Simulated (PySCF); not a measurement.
## Excited-state calculation of C₃H₇FO₂Si

The run: excited-state calculation of C₃H₇FO₂Si. Method and program: TDA B97-D/aug-pcSseg-1, vertical, gas phase, core orbitals frozen in the response (PySCF 2.14.0).

The geometry comes from this level: GFN2-xTB. It belongs to a series of runs on one base structure; here: B97-D/aug-pcSseg-1; 1 states, TDA; guess atom.

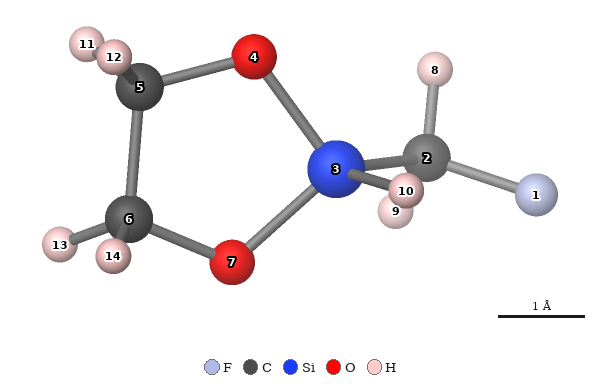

Figure 1. The input geometry (ball-and-stick view, seen at a tilt; atoms are numbered from 1 in the order of the input).

### The input
```
{"job": {"kind": "uv", "xc": "B97-D", "basis": "aug-pcSseg-1", "nstates": 1, "ntriplets": 0, "tda": true, "scf": {"guess": "atom"}}, "charge": 0, "multiplicity": 1}
F      3.235217    -1.011823    -0.376168
C      2.317085     0.016716    -0.426387
Si     0.631091    -0.619715     0.186808
O     -0.113915     0.450882     1.179015
C     -1.430192     0.712131     0.782643
C     -1.713676    -0.069187    -0.523505
O     -0.504795    -0.593354    -0.993254
H      2.717751     0.809245     0.208158
H      2.304051     0.363110    -1.461761
H      0.739310    -1.927447     0.819929
H     -1.532862     1.790067     0.631837
H     -2.109665     0.397615     1.578838
H     -2.134560     0.575660    -1.298106
H     -2.405518    -0.894373    -0.330213
```

The first line tells a small driver script what to run in PySCF; the rest is the geometry in Å.

Run on 1 CPU thread, shared host.

Command:
```bash
OMP_NUM_THREADS=1 python <driver script> task.json out
```

### Output
```
final grid: 117176 points
cycle   1  E = -657.4986549284  dE =  1.777e+00  |g| = 1.679e+00  |ddm| = 6.019e+00
cycle   2  E = -654.9415046390  dE =  2.557e+00  |g| = 3.675e+00  |ddm| = 1.844e+01
cycle   3  E = -658.0173649820  dE = -3.076e+00  |g| = 5.848e-01  |ddm| = 1.806e+01
cycle   4  E = -658.0732476670  dE = -5.588e-02  |g| = 3.377e-01  |ddm| = 1.250e+00
cycle   5  E = -658.0952316896  dE = -2.198e-02  |g| = 6.334e-02  |ddm| = 4.306e-01
cycle   6  E = -658.0958465546  dE = -6.149e-04  |g| = 3.527e-02  |ddm| = 1.304e-01
cycle   7  E = -658.0960676254  dE = -2.211e-04  |g| = 1.026e-02  |ddm| = 5.626e-02
cycle   8  E = -658.0960846629  dE = -1.704e-05  |g| = 3.416e-03  |ddm| = 1.810e-02
cycle   9  E = -658.0960870459  dE = -2.383e-06  |g| = 9.015e-04  |ddm| = 5.251e-03
cycle  10  E = -658.0960871659  dE = -1.200e-07  |g| = 5.305e-04  |ddm| = 1.758e-03
cycle  11  E = -658.0960872146  dE = -4.872e-08  |g| = 1.720e-04  |ddm| = 6.730e-04
cycle  12  E = -658.0960872199  dE = -5.312e-09  |g| = 1.714e-05  |ddm| = 2.272e-04
cycle  13  E = -658.0960872200  dE = -3.274e-11  |g| = 1.245e-05  |ddm| = 4.591e-05
converged SCF energy = -658.0960872200

Static polarisability (au): isotropic 67.400, principal 59.935 62.598 79.667

Singlet excitations
state   eV       nm        f      main configurations
  1   5.9475    208.5   0.00084   H->L 1.00
```

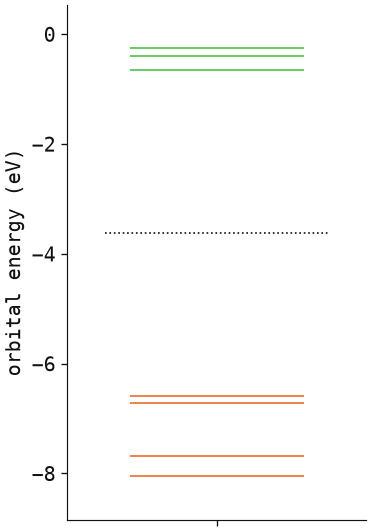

Figure 2. Orbital energies near the frontier; the dotted line parts filled from empty levels, and levels within 0.02 eV of each other stand side by side. Highest filled −6.59 eV, lowest empty −0.64 eV, 5.95 eV apart.

### Key numbers

```tsv
quantity	value
outcome	converged
total energy	−658.096087 hartree
HOMO	−6.59 eV
LUMO	−0.64 eV
dipole moment	2.37 D
mean polarisability	67.40 a.u.
lowest excitation	5.95 eV
wall time	65 s
peak memory	0.75 GiB
```

### Remarks

Settings chosen away from the usual ones: B97-D/aug-pcSseg-1; 1 states, TDA; guess atom.

Hardware used: one thread of Arm Neoverse N1. The machine was shared with other jobs.
